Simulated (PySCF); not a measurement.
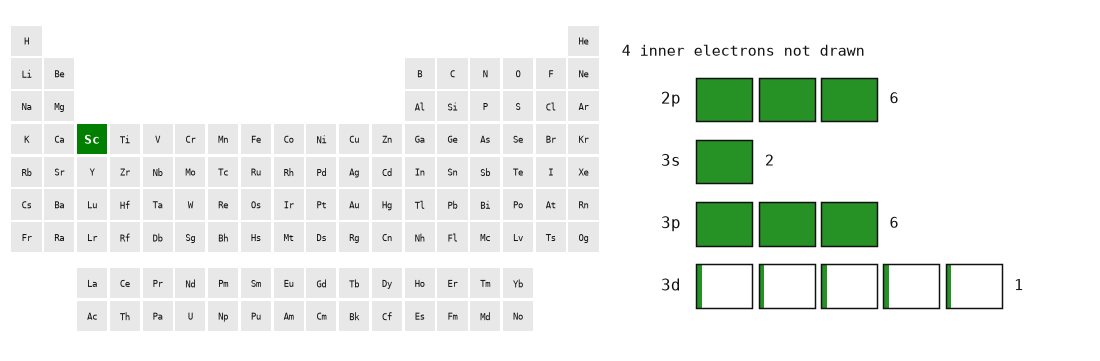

**Figure 1.** Left, the place of scandium in the periodic table; right, the outer shells of the nominal configuration: a box for each of the 2l + 1 orbitals, shaded by the share of the shell that is filled, with the electron count at the right.

## Run report: Sc²⁺, atomic calculation

- system: Sc²⁺, configuration 1s2 2s2 2p6 3s2 3p6 3d1, multiplicity 2.
- method: unrestricted r2SCAN, aug-cc-pVTZ, non-relativistic, point nucleus (PySCF)

Input file:
```python
from pyscf import gto, scf, dft, mp, cc
import basis_set_exchange as bse
mol = gto.M(atom="Sc 0 0 0", charge=2, spin=1, symmetry="D2h",
            basis=gto.basis.parse(bse.get_basis("aug-cc-pVTZ", elements=["Sc"], fmt="nwchem")))
mf = dft.UKS(mol, xc="R2SCAN")
mf.irrep_nelec = {'Ag': (3, 3), 'B1g': (1, 0), 'B1u': (2, 2), 'B2u': (2, 2), 'B3u': (2, 2)}
mf.kernel()
```

The script is an equivalent of what the driver set up; the driver started from orbitals of its own, so the log can be shorter than this script's would be, and it computed the properties (radii, ⟨L²⟩, response) afterwards. It held the occupations shell by shell, which the script's counts by irreducible representation don't always enforce.

Hardware: 1 CPU thread, shared host.

Log (extracts):
```
damping factor = 0
level_shift factor = 0
DIIS = <class 'pyscf.scf.diis.CDIIS'>
diis_start_cycle = 1
diis_space = 10
diis_damp = 0
SCF conv_tol = 1e-09
SCF conv_tol_grad = None
number electrons alpha = 10  beta = 9
XC functionals = R2SCAN
    J. W. Furness, A. D. Kaplan, J. Ning, J. P. Perdew, and J. Sun.,  J. Phys. Chem. Lett. 11, 8208-8215 (2020)
    J. W. Furness, A. D. Kaplan, J. Ning, J. P. Perdew, and J. Sun.,  J. Phys. Chem. Lett. 11, 9248-9248 (2020)
    J. W. Furness, A. D. Kaplan, J. Ning, J. P. Perdew, and J. Sun.,  J. Phys. Chem. Lett. 11, 8208-8215 (2020)
    J. W. Furness, A. D. Kaplan, J. Ning, J. P. Perdew, and J. Sun.,  J. Phys. Chem. Lett. 11, 9248-9248 (2020)
cycle= 1 E= -759.875707301197  delta_E= -0.00403  |g|= 0.0106  |ddm|= 1.13
cycle= 2 E= -759.875741659684  delta_E= -3.44e-05  |g|= 0.00415  |ddm|= 0.11
cycle= 3 E= -759.875746510855  delta_E= -4.85e-06  |g|= 0.000851  |ddm|= 0.0589
cycle= 4 E= -759.875746725752  delta_E= -2.15e-07  |g|= 4.93e-05  |ddm|= 0.01
cycle= 5 E= -759.875746726853  delta_E= -1.1e-09  |g|= 4.1e-06  |ddm|= 0.000478
cycle= 6 E= -759.875746726863  delta_E= -1e-11  |g|= 5.03e-07  |ddm|= 5.16e-05
converged SCF energy = -759.875746726863  <S^2> = 0.75091247  2S+1 = 2.0009123
```

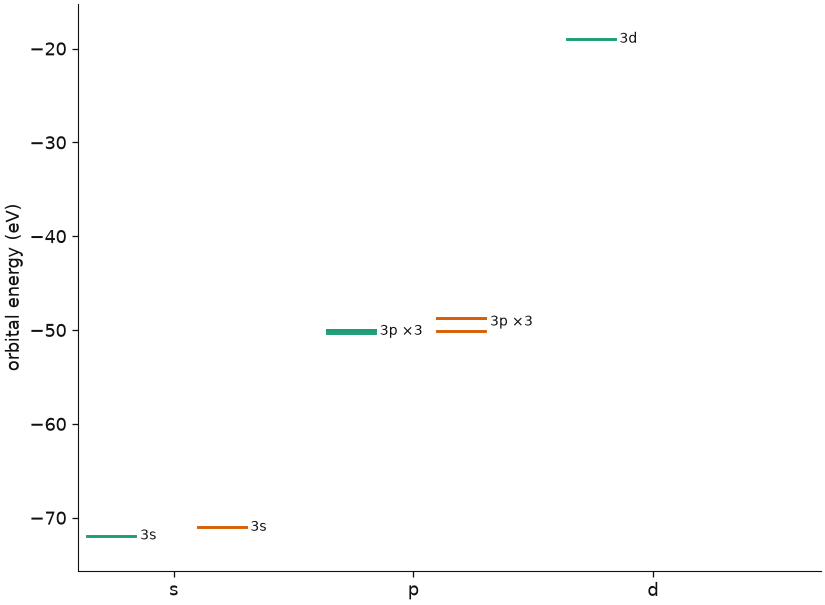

**Figure 2.** Orbital energies of the mean field, from the top down to −71.9 eV, by angular momentum, α spin at the left of each column and β at the right; ×n counts the orbitals under one label. The highest filled orbital is 3d α at −19.0 eV, the lowest empty one d α at −18.0 eV.

Key numbers:

```
      quantity                    value
       outcome                converged
  total energy      −759.875747 hartree
kinetic energy       758.729628 hartree
          ⟨S²⟩                    0.751
          ⟨L²⟩                     6.01
SCF iterations                        6
      CPU time  1.8 s (integrals apart)
```
